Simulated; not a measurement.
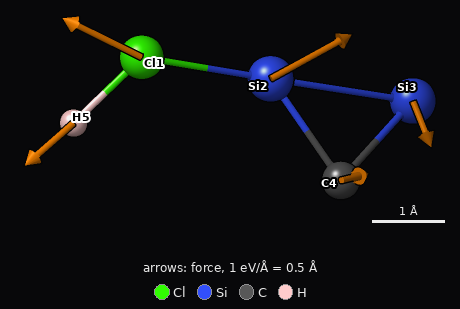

Starting geometry of CHClSi₂ with the computed forces as orange arrows. A ball-and-stick model, seen at a tilt.



Computed with RKS PBE-D4/def2-SVP.

Input
```yaml
crystal:
  periodic: [false, false, false]
  atoms:
    - {symbol: Cl, position_ang: [-2.112456, -1.433868, 0.686337]}
    - {symbol: Si, position_ang: [-0.870947, -0.087584, -0.218021]}
    - {symbol: Si, position_ang: [0.480491, 1.406344, -1.230498]}
    - {symbol: C, position_ang: [0.801924, 0.178189, 0.103596]}
    - {symbol: H, position_ang: [-1.767958, -2.658648, 1.073810]}
basis:
  gaussian: {orbitals: def2-SVP}
hamiltonian: {xc: pbe, dispersion: d4}
relax: {f_tol: 0.03, max_steps: 250}
```

Command:
```bash
dft run in.yaml --threads 2 --pin off --events-out ev --progress --plain --max-ram 4352MiB
```

**Is this structure relaxed? If not, where do the atoms go?**

It isn't relaxed: the largest force vector, on Si2, is 2.84 eV/Å. The final displacements have little in common with the starting forces (cosine between the two patterns 0.08). Over 25 accepted moves (27 points after the start) the energy falls by 2.853 eV. Largest force component: 2.5 eV/Å at the start, 0.022 eV/Å at the end. The line search rejected the trial steps at points 17, 19 of the run, counted from 0. The forces were under the threshold at step 21 (counted from 0), but the run went on from there. H5 moves most after the best rigid fit: 1.58 Å. Largest moves by element: H 1.58 Å, Si 1.37 Å, C 1.08 Å, Cl 0.89 Å. Some distances before and after: Si2–Si3 2.255 → 3.338 Å, Cl1–Si2 2.042 → 3.007 Å, Si3–C4 1.842 → 1.714 Å, Cl1–H5 1.330 → 1.355 Å. Bonds break: Cl1–Si2 (2.04 → 3.01 Å). Bond angles that change, for instance: Si2–C4–Si3 78.4° → 151.2°.

Run time: the run behind this (5 atoms in its input) took 30 s (wall time) on 2 threads of Arm Neoverse V1. The host was shared with other jobs. The program was a development build.
